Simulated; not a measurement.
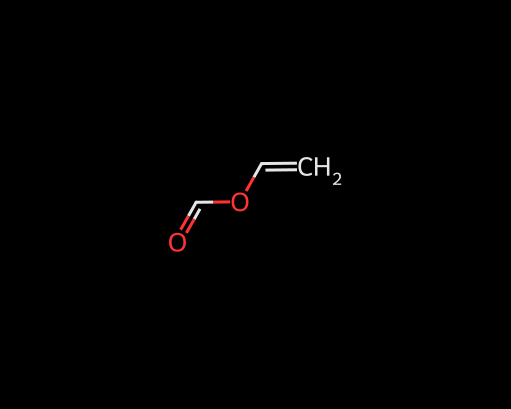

Skeletal drawing of a molecule.

Give its SMILES.

C=COC=O

Give the formula, hydrogens included.

C3H4O2.

An optimisation with PBE0-D4/def2-TZVP gave a structure of which point group?

Cs. Other conformers may differ.

More results for the same structure follow; atom numbers are the same in all pictures, views and colours differ. The computed structure is the end point of a PBE0-D4/def2-TZVP optimisation.

### Dipole moment

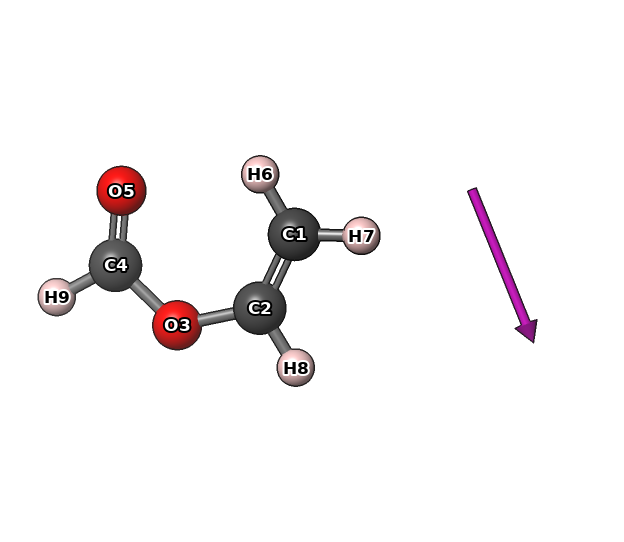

The arrow beside the molecule shows the direction of the dipole moment, from the negative to the positive end (its length means nothing). Level of theory: RKS PBE-D4/def2-TZVPP.

How large is the dipole moment?

1.67 D; it points from the side of O5 to the side of H8 (the outermost atoms at the two ends).

### Thermal motion

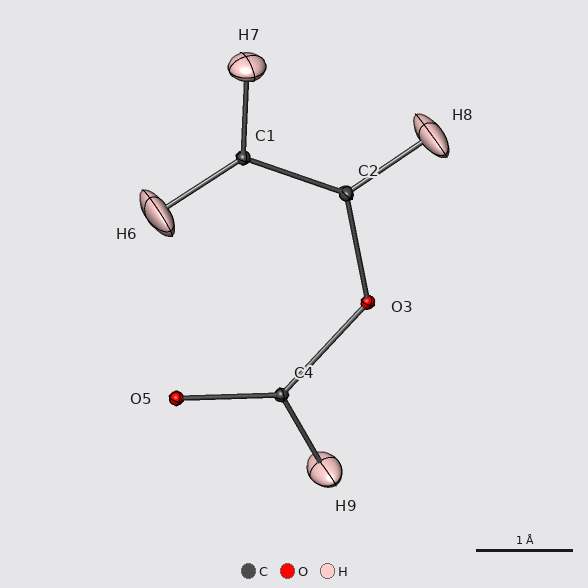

Displacement ellipsoids at the 50 % level, from the internal vibrations of the free molecule (harmonic, no overall translation or rotation; no half-axis is drawn under 0.075 Å). Vibrations computed with RKS PBE0-D4/def2-TZVP. Temperature: 100 K.

Which atom moves most?

H6, with U_eq = 0.0316 Å².

Does H8 move more along its bond or across it?

Across it: the root-mean-square amplitude is 0.079 Å along the bond and up to 0.277 Å across, since bending and torsion are softer than stretching.

List U_eq and the three principal root-mean-square amplitudes for each kind of atom.

| atom | U_eq (Å²) | rms amplitudes (Å) |
| --- | --- | --- |
| C1 | 0.0022 | 0.028, 0.048, 0.058 |
| C2 | 0.0025 | 0.027, 0.039, 0.073 |
| O3 | 0.0014 | 0.026, 0.035, 0.048 |
| C4 | 0.0016 | 0.026, 0.035, 0.054 |
| O5 | 0.0020 | 0.023, 0.048, 0.057 |
| H6 | 0.0316 | 0.078, 0.138, 0.264 |
| H7 | 0.0151 | 0.083, 0.127, 0.150 |
| H8 | 0.0316 | 0.079, 0.110, 0.277 |
| H9 | 0.0208 | 0.079, 0.110, 0.210 |

### Charges

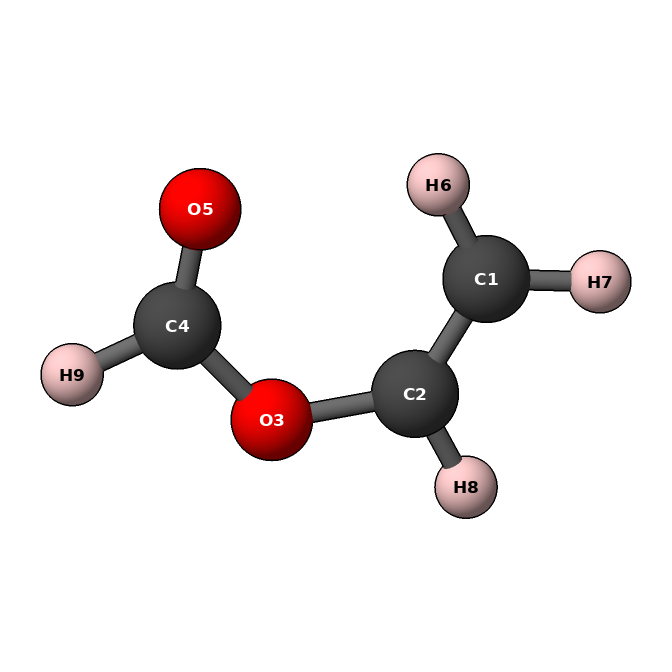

The questions are on Mulliken charges. Method: RKS B3LYP-D4/def2-TZVPP.

Which atom carries the highest charge (most positive or least negative)?

C4 (0.23 e).

And the lowest?

O5 (−0.28 e).

List the Mulliken charges.

```json
{"atom": "C1", "value (e)": "−0.22"}
{"atom": "C2", "value (e)": "0.04"}
{"atom": "O3", "value (e)": "−0.23"}
{"atom": "C4", "value (e)": "0.23"}
{"atom": "O5", "value (e)": "−0.28"}
{"atom": "H6", "value (e)": "0.13"}
{"atom": "H7", "value (e)": "0.10"}
{"atom": "H8", "value (e)": "0.12"}
{"atom": "H9", "value (e)": "0.10"}
```

Mulliken values depend strongly on the basis set and can even reverse the polarity of a bond.

Wall time of the runs with 9 atoms in the input: PBE-D4/def2-TZVPP single point, 2.9 s; B3LYP-D4/def2-TZVPP single point, 4.7 s; PBE0-D4/def2-TZVP relaxation, 28 s; PBE0-D4/def2-TZVP vibrational analysis, 2.3 min. They ran on 2 threads of Arm Neoverse V1. Launch command: `dft run in.yaml --threads 2 --pin off --events-out ev --progress --plain --max-ram 4352MiB`. Each time covers all that its run computed. The hosts were shared, and the program was a development build.
